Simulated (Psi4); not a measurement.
# A workflow on CH6FNSi (SMILES NC(F)[SiH3])

We compute a series of 17 runs (r2SCAN-D4/def2-SVP, U-r2SCAN-D4/def2-SVP) of CH6FNSi and its partners. 

Program for the calculation: Psi4 1.11.

**1. The structure to begin with**

CH6FNSi has 10 atoms, charge 0, and is taken as a singlet. SMILES: `NC(F)[SiH3]`. The coordinates come from a PBE0-D4/def2-TZVP relaxation. This is one conformer, not always the lowest.

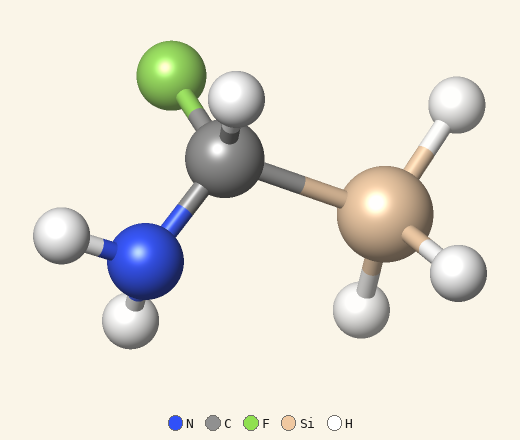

Viewed from a chosen angle; nitrogen blue, carbon grey, fluorine green, silicon light orange, hydrogen white.

**2. A single-point energy at r2SCAN-D4/def2-SVP (density fitting) (run 1)**

File ch6fnsi.dat:

```
memory 1600 mb

molecule molecule1 {
  N
  C 1 R2
  F 2 R3 1 A3
  Si 2 R4 1 A4 3 D4
  H 1 R5 2 A5 3 D5
  H 1 R6 5 A6 2 D6
  H 2 R7 1 A7 5 D7
  H 4 R8 2 A8 7 D8
  H 4 R9 8 A9 5 D9
  H 4 R10 9 A10 8 D10

  R2 = 1.403626
  R3 = 1.423873
  A3 = 112.92651
  R4 = 1.905169
  A4 = 111.41654
  D4 = -121.04343
  R5 = 1.010293
  A5 = 113.53745
  D5 = 64.13672
  R6 = 1.011097
  A6 = 110.10788
  D6 = 128.88538
  R7 = 1.09473
  A7 = 108.96497
  D7 = -179.74636
  R8 = 1.487645
  A8 = 107.95311
  D8 = 170.85638
  R9 = 1.484991
  A9 = 109.59047
  D9 = 99.45927
  R10 = 1.48351
  A10 = 109.89284
  D10 = -120.96201
  symmetry c1
}

set globals {
  basis def2-SVP
  reference rks
}

energy_value = energy("r2scan-d4")
```

On the command line:

```sh
$ psi4 ch6fnsi.dat ch6fnsi.out -n 1
```

ch6fnsi.out, shortened:

```text
[...]
  Running in c1 symmetry.
[...]
  Nuclear repulsion =  174.175114233717096
[...]
  Multiplicity = 1
[...]
  Nalpha       = 21
  Nbeta        = 21
[...]
    Number of basis functions: 90
[...]
   @DF-RKS iter   1:  -485.19238137292842   -2.10845e-01   7.67659e-03 ADIIS/DIIS
[...]
   @DF-RKS iter   9:  -485.41938852387108   -2.46725e-08   3.40120e-07 DIIS
[...]
    Orbital Energies [Eh]
    ---------------------
    Doubly Occupied:
       1A    -65.813342     2A    -24.454612     3A    -14.176723
       4A    -10.130808     5A     -5.207047     6A     -3.551459
       7A     -3.551271     8A     -3.551194     9A     -1.104547
      10A     -0.859813    11A     -0.621756    12A     -0.519521
      13A     -0.477795    14A     -0.460006    15A     -0.424196
      16A     -0.377902    17A     -0.325297    18A     -0.322709
      19A     -0.312741    20A     -0.264298    21A     -0.240873
[...]
  @DF-RKS Final Energy:  -485.41938852387108
   => Energetics <=
    Nuclear Repulsion Energy =            174.1751142337170961
    One-Electron Energy =               -1016.1920495955174601
    Two-Electron Energy =                 402.4404782125292286
    DFT Exchange-Correlation Energy =     -45.8414430843435525
    Empirical Dispersion Energy =          -0.0014882902563514
    VV10 Nonlocal Energy =                  0.0000000000000000
    Total Energy =                       -485.4193885238710777
[...]
 Multipole Moments:
 ------------------------------------------------------------------------------------
     Multipole            Electronic (a.u.)      Nuclear  (a.u.)        Total (a.u.)
 ------------------------------------------------------------------------------------
 L = 1.  Multiply by 2.5417464519 to convert [e a0] to [Debye]
 Dipole X            :          1.8788308           -1.7359860            0.1428448
 Dipole Y            :         -3.7632407            3.9084711            0.1452304
 Dipole Z            :          1.2296408           -1.7122093           -0.4825685
 Magnitude           :                                                    0.5238024
[...]
```

Wall time 28 s (1 thread of Intel Xeon Platinum 8259CL at 2.50GHz (Skylake/Cascade Lake), shared host); peak memory 0.82 GiB.

**3. The distorted shape: a single-point energy at r2SCAN-D4/def2-SVP (density fitting) (run 2)**

File ch6fnsi.py:

```python
import psi4

psi4.set_memory(1600000000)
psi4.set_num_threads(1)
psi4.set_output_file('output.dat', False)

m = psi4.geometry("""
0 1
N     -0.581160     1.040307    -0.841344
C      0.583640     0.412607    -0.372944
F      1.309800     0.039200    -1.266300
Si     0.171640    -1.106093     0.701056
H     -1.186460     0.426307    -1.367944
H     -0.405460     1.887607    -1.364344
H      1.179040     1.140307     0.187756
H     -0.814160    -1.937993    -0.040044
H     -0.422960    -0.654693     1.984756
H      1.402340    -1.891793     0.963456
symmetry c1
""")

psi4.set_options({
    'basis': 'def2-SVP',
    'reference': 'rks',
})

result = psi4.energy("R2SCAN-D4")
print(f'R2SCAN-D4 energy: {result:.10f} Eh')
for k, v in sorted(psi4.core.scalar_variables().items()):
    print(f'{k:45s} {v:18.10f}')
```

On the command line:

```sh
$ python ch6fnsi.py
```

output.dat, shortened:

```text
[...]
  Running in c1 symmetry.
[...]
  Nuclear repulsion =  180.923293360528987
[...]
  Multiplicity = 1
[...]
  Nalpha       = 21
  Nbeta        = 21
[...]
    Number of basis functions: 90
[...]
   @DF-RKS iter   1:  -485.12870470871661    1.56259e-01   8.13026e-03 ADIIS/DIIS
[...]
   @DF-RKS iter   8:  -485.38140078329428   -7.34238e-08   9.66249e-07 DIIS
[...]
    Orbital Energies [Eh]
    ---------------------
    Doubly Occupied:
       1A    -65.803042     2A    -24.490676     3A    -14.157125
       4A    -10.125384     5A     -5.197998     6A     -3.542410
       7A     -3.542327     8A     -3.541853     9A     -1.225790
      10A     -0.846102    11A     -0.623919    12A     -0.536478
      13A     -0.511104    14A     -0.492881    15A     -0.445287
      16A     -0.425373    17A     -0.327970    18A     -0.319438
      19A     -0.312311    20A     -0.246755    21A     -0.225732
[...]
  @DF-RKS Final Energy:  -485.38140078329428
   => Energetics <=
    Nuclear Repulsion Energy =            180.9232933605289873
    One-Electron Energy =               -1029.1568738848327484
    Two-Electron Energy =                 408.8165644819659406
    DFT Exchange-Correlation Energy =     -45.9628908591306953
    Empirical Dispersion Energy =          -0.0014938818257802
    VV10 Nonlocal Energy =                  0.0000000000000000
    Total Energy =                       -485.3814007832942821
[...]
 Multipole Moments:
 ------------------------------------------------------------------------------------
     Multipole            Electronic (a.u.)      Nuclear  (a.u.)        Total (a.u.)
 ------------------------------------------------------------------------------------
 L = 1.  Multiply by 2.5417464519 to convert [e a0] to [Debye]
 Dipole X            :          3.0970708           -3.1457349           -0.0486641
 Dipole Y            :          0.5745192           -0.3328622            0.2416571
 Dipole Z            :         -3.0912680            2.7626752           -0.3285928
 Magnitude           :                                                    0.4107792
[...]
```

Standard output:

```text
R2SCAN-D4 energy: -485.3814007833 Eh
CURRENT ENERGY                                   -485.3814007833
CURRENT REFERENCE ENERGY                         -485.3814007833
DD SOLVATION ENERGY                                 0.0000000000
DFT FUNCTIONAL TOTAL ENERGY                      -485.3799069015
DFT TOTAL ENERGY                                 -485.3814007833
DFT VV10 ENERGY                                     0.0000000000
DFT XC ENERGY                                     -45.9628908591
DISPERSION CORRECTION ENERGY                       -0.0014938818
GRID ELECTRONS ALPHA                               21.0000102268
GRID ELECTRONS BETA                                21.0000102268
GRID ELECTRONS TOTAL                               42.0000204536
NUCLEAR REPULSION ENERGY                          180.9232933605
ONE-ELECTRON ENERGY                             -1029.1568738848
PCM POLARIZATION ENERGY                             0.0000000000
PE ENERGY                                           0.0000000000
R2SCAN-D4(BJ,EEQ)ATM DISPERSION CORRECTION ENERGY      -0.0014938818
SCF ITERATION ENERGY                             -485.3814007833
SCF ITERATIONS                                      8.0000000000
SCF TOTAL ENERGY                                 -485.3814007833
TWO-ELECTRON ENERGY                               408.8165644820
XC GRID RADIAL POINTS                              75.0000000000
XC GRID SPHERICAL POINTS                          302.0000000000
XC GRID TOTAL POINTS                           215326.0000000000
```

Wall time 27 s (1 thread of Intel Xeon Platinum 8259CL at 2.50GHz (Skylake/Cascade Lake), shared host); peak memory 0.81 GiB.

Runs 3 to 12 aren't shown in full; the table further down has their settings and results.

**4. The distorted shape: a single-point energy at U-r2SCAN-D4/def2-SVP (density fitting) (run 13)**

File input.inp:

```
memory 1.6 GB

molecule system {
  0 1
  N     -2.417889     1.984794     1.418286
  C     -1.253089     1.357094     1.886686
  F      1.309800     0.039200    -1.266300
  Si    -1.665089    -0.161606     2.960686
  H     -3.023189     1.370794     0.891686
  H     -2.242189     2.832094     0.895286
  H     -0.657689     2.084794     2.447386
  H     -2.650889    -0.993506     2.219586
  H     -2.259689     0.289794     4.244386
  H     -0.434389    -0.947306     3.223086
  symmetry c1
}

set reference uks
set guess_mix true
set level_shift 0.3
set level_shift_cutoff 1e-09
set d_convergence 1e-06
set maxiter 150

set reference uhf
set stability_analysis follow
set max_attempts 5
energy('scf/def2-SVP')
set reference uks
set stability_analysis none
set guess read
set guess_mix false

e_tot, wfn = energy('r2scan-d4/def2-SVP', return_wfn=True)
```

On the command line:

```sh
$ psi4 -i input.inp -o input.out -n 1
```

input.out:

```text
Psi4 1.11 release

   => Loading Basis Set <=

    Name: DEF2-SVP
    Role: ORBITAL
    Keyword: BASIS

         ---------------------------------------------------------
                                   SCF
                              UHF Reference
                        1 Threads,   1525 MiB Core
         ---------------------------------------------------------

  ==> Geometry <==

    Molecular point group: c1
    Full point group: C1

    Geometry (in Angstrom), charge = 0, multiplicity = 1:

       Center              X                  Y                   Z               Mass
    ------------   -----------------  -----------------  -----------------  -----------------
         N           -1.380865899749     1.415675517027    -0.040792111671    14.003074004430
         C           -0.216065899749     0.787975517027     0.427607888329    12.000000000000
         F            2.346823100251    -0.529918482973    -2.725378111671    18.998403162730
         SI          -0.628065899749    -0.730724482973     1.501607888329    27.976926534650
         H           -1.986165899749     0.801675517027    -0.567392111671     1.007825032230
         H           -1.205165899749     2.262975517027    -0.563792111671     1.007825032230
         H            0.379334100251     1.515675517027     0.988307888329     1.007825032230
         H           -1.613865899749    -1.562624482973     0.760507888329     1.007825032230
         H           -1.222665899749    -0.279324482973     2.785307888329     1.007825032230
         H            0.602634100251    -1.516424482973     1.764007888329     1.007825032230

  Running in c1 symmetry.

  Rotational constants: A =      0.16871  B =      0.04791  C =      0.03912 [cm^-1]
  Rotational constants: A =   5057.93838  B =   1436.37557  C =   1172.65466 [MHz]
  Nuclear repulsion =  136.820588184517192

  Charge       = 0
  Multiplicity = 1
  Electrons    = 42
  Nalpha       = 21
  Nbeta        = 21

  ==> Algorithm <==

  SCF Algorithm Type is DF.
  DIIS enabled.
  MOM disabled.
  Fractional occupation disabled.
  Guess Type is SAD.
  Energy threshold   = 1.00e-06
  Density threshold  = 1.00e-06
  Integral threshold = 1.00e-12

  ==> Primary Basis <==

  Basis Set: DEF2-SVP
    Blend: DEF2-SVP
    Number of shells: 44
    Number of basis functions: 90
    Number of Cartesian functions: 94
    Spherical Harmonics?: true
    Max angular momentum: 2

   => Loading Basis Set <=

    Name: (DEF2-SVP AUX)
    Role: JKFIT
    Keyword: DF_BASIS_SCF

  ==> Integral Setup <==

  DFHelper Memory: AOs need 0.028 GiB; user supplied 1.118 GiB.
  SCF_SUBTYPE=INCORE selected. In-core MEM_DF algorithm will be used.
  Using in-core AOs.

  ==> MemDFJK: Density-Fitted J/K Matrices <==

    J tasked:                   Yes
    K tasked:                   Yes
    wK tasked:                   No
    Memory [MiB]:              1144
    Algorithm:                 Core
    Schwarz Cutoff:           1E-12
    Mask sparsity (%):      11.0370
    Fitting Condition:        1E-10

   => Auxiliary Basis Set <=

  Basis Set: (DEF2-SVP AUX)
    Blend: DEF2-UNIVERSAL-JKFIT
    Number of shells: 149
    Number of basis functions: 465
    Number of Cartesian functions: 550
    Spherical Harmonics?: true
    Max angular momentum: 4

  Minimum eigenvalue in the overlap matrix is 6.7598311614E-03.
  Reciprocal condition number of the overlap matrix is 1.2980990207E-03.
    Using symmetric orthogonalization.

  ==> Pre-Iterations <==

  SCF Guess: Superposition of Atomic Densities via on-the-fly atomic UHF (no occupation information).

   -------------------------
    Irrep   Nso     Nmo
   -------------------------
     A         90      90
   -------------------------
    Total      90      90
   -------------------------

  ==> Iterations <==

                           Total Energy        Delta E     RMS |[F,P]|

   @DF-UHF iter SAD:  -482.48567261416002   -4.82486e+02   0.00000e+00
  Mixing beta HOMO/LUMO orbitals (21,22)
   @DF-UHF iter   1:  -483.50283315790705   -1.01716e+00   6.42714e-03 DIIS/ADIIS/SHIFT
   @DF-UHF iter   2:  -483.34289191195444    1.59941e-01   8.84893e-03 DIIS/ADIIS/SHIFT
   @DF-UHF iter   3:  -483.51260321400014   -1.69711e-01   6.99529e-03 DIIS/ADIIS/SHIFT
   @DF-UHF iter   4:  -483.62795686523037   -1.15354e-01   2.68877e-03 DIIS/ADIIS/SHIFT
   @DF-UHF iter   5:  -483.65061207348839   -2.26552e-02   6.69496e-04 DIIS/ADIIS/SHIFT
   @DF-UHF iter   6:  -483.65308435322373   -2.47228e-03   2.02762e-04 DIIS/ADIIS/SHIFT
   @DF-UHF iter   7:  -483.65387169156503   -7.87338e-04   1.15153e-04 DIIS/ADIIS/SHIFT
   @DF-UHF iter   8:  -483.65430878913571   -4.37098e-04   1.10285e-04 DIIS/ADIIS/SHIFT
   @DF-UHF iter   9:  -483.65462859691667   -3.19808e-04   1.02218e-04 DIIS/ADIIS/SHIFT
   @DF-UHF iter  10:  -483.65493655173549   -3.07955e-04   1.01433e-04 DIIS/ADIIS/SHIFT
[... 130 lines of further cycles ...]
   @DF-UHF iter 141:  -483.65693177857275   -1.33252e-07   2.78921e-06 DIIS/SHIFT
   @DF-UHF iter 142:  -483.65693187949950   -1.00927e-07   2.34839e-06 DIIS/SHIFT
   @DF-UHF iter 143:  -483.65693195644843   -7.69489e-08   1.85514e-06 DIIS/SHIFT
   @DF-UHF iter 144:  -483.65693202705228   -7.06038e-08   1.59150e-06 DIIS/SHIFT
   @DF-UHF iter 145:  -483.65693207490631   -4.78540e-08   1.21786e-06 DIIS/SHIFT
   @DF-UHF iter 146:  -483.65693213327137   -5.83651e-08   1.45933e-06 DIIS/SHIFT
   @DF-UHF iter 147:  -483.65693218925571   -5.59843e-08   1.46062e-06 DIIS/SHIFT
   @DF-UHF iter 148:  -483.65693222923375   -3.99780e-08   1.21295e-06 DIIS/SHIFT
   @DF-UHF iter 149:  -483.65693225993232   -3.06986e-08   1.01250e-06 DIIS/SHIFT
   @DF-UHF iter 150:  -483.65693228571092   -2.57786e-08   8.20354e-07 DIIS/SHIFT
  Energy and wave function converged.

    Negative totally symmetric eigenvalue detected: -0.083091
    Wavefunction unstable!
    Lowest UHF->UHF stability eigenvalues:
       A -0.083091

    Rotating orbitals by 0.5 * pi / 2 radians along unstable eigenvector.
    Running SCF again with the rotated orbitals.
   @DF-UHF iter 151:  -483.12579770878415   -4.83126e+02   1.00372e-02 DIIS/ADIIS/SHIFT

PsiException: Could not converge SCF iterations in 151 iterations.

psi4.driver.p4util.exceptions.SCFConvergenceError: Could not converge SCF iterations in 151 iterations.

Printing out the relevant lines from the Psithon --> Python processed input file:
    core.set_global_option("D_CONVERGENCE", 1e-06)
    core.set_global_option("MAXITER", 150)
    core.set_global_option("REFERENCE", "uhf")
    core.set_global_option("STABILITY_ANALYSIS", "follow")
    core.set_global_option("MAX_ATTEMPTS", 5)
--> energy('scf/def2-SVP')
    core.set_global_option("REFERENCE", "uks")
    core.set_global_option("STABILITY_ANALYSIS", "none")
    core.set_global_option("GUESS", "read")
    core.set_global_option("GUESS_MIX", "false")
    e_tot, wfn = energy('r2scan-d4/def2-SVP', return_wfn=True)

!-------------------------------------------------------!
!                                                       !
!  Could not converge SCF iterations in 151 iterations. !
!                                                       !
!-------------------------------------------------------!

    Psi4 run time: 0:00:10.20
```

Run time: 12 s. Hardware: 1 thread of Intel Xeon Platinum 8259CL at 2.50GHz (Skylake/Cascade Lake), shared host; peak memory 0.23 GiB.

The run stopped without converging.

Runs 14 to 16 aren't shown in full; the table further down has their settings and results.

[end of part 1 of 2]
